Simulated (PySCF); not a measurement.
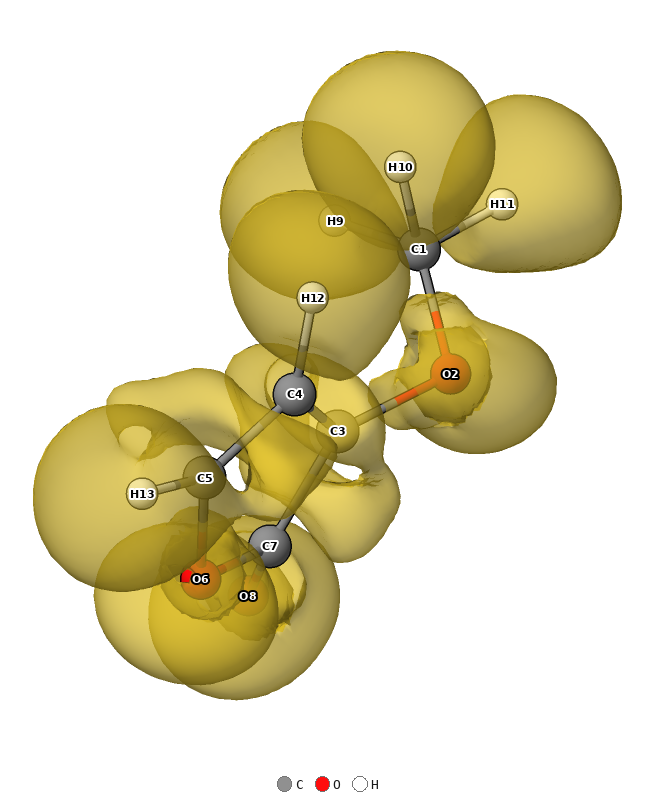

Figure 1: C5H5O3 (SMILES COc1ccoc1[O-]) (charge −1). Isosurface of the ELF at 0.75 (yellow), seen at an oblique angle. Only the valence region is drawn (cores and ρ < 0.01 e/Å³ removed).

Geometry: GFN2-xTB, MD frame at 250 fs, 600 K.

Computed with PBE0/pcSseg-1, SCF density, gas phase, non-relativistic (PySCF 2.14.0).

```yaml
atoms:
  - { symbol: C, position_ang: [-2.5115, 0.3457, 0.3925] }
  - { symbol: O, position_ang: [-1.4685, 1.0656, 0.8194] }
  - { symbol: C, position_ang: [-0.2986, 0.4364, 0.2680] }
  - { symbol: C, position_ang: [0.1778, -0.9066, 0.7252] }
  - { symbol: C, position_ang: [1.3966, -1.1516, 0.2578] }
  - { symbol: O, position_ang: [1.8073, 0.0860, -0.3459] }
  - { symbol: C, position_ang: [0.7563, 0.9987, -0.4666] }
  - { symbol: O, position_ang: [0.7550, 1.8961, -1.2737] }
  - { symbol: H, position_ang: [-2.7590, 0.2124, -0.7091] }
  - { symbol: H, position_ang: [-2.7679, -0.7635, 0.7007] }
  - { symbol: H, position_ang: [-3.4531, 0.8736, 0.7234] }
  - { symbol: H, position_ang: [-0.4806, -1.7036, 1.1403] }
  - { symbol: H, position_ang: [2.1715, -1.9655, 0.2859] }
```

### Where are the electrons localised?

The surface consists of five regions around hydrogen nuclei, one region on C in which the atom's valence shell and bonds are merged and three regions on O in which the atom's valence shell and bonds are merged.

Values along some short contacts:
C–O (1.21 Å): the ELF peaks at about 0.85 between the atoms; a short, multiple covalent bond. C–C (1.33 Å): the ELF peaks at about 0.95 between the atoms: a multiple bond.

Cost: the PBE0/pcSseg-1 NMR shielding run behind this (13 atoms in its input) took 22 s on one thread of Arm Neoverse V1, with a peak memory of 0.73 GiB. The host was shared with other jobs, which can slow a run.
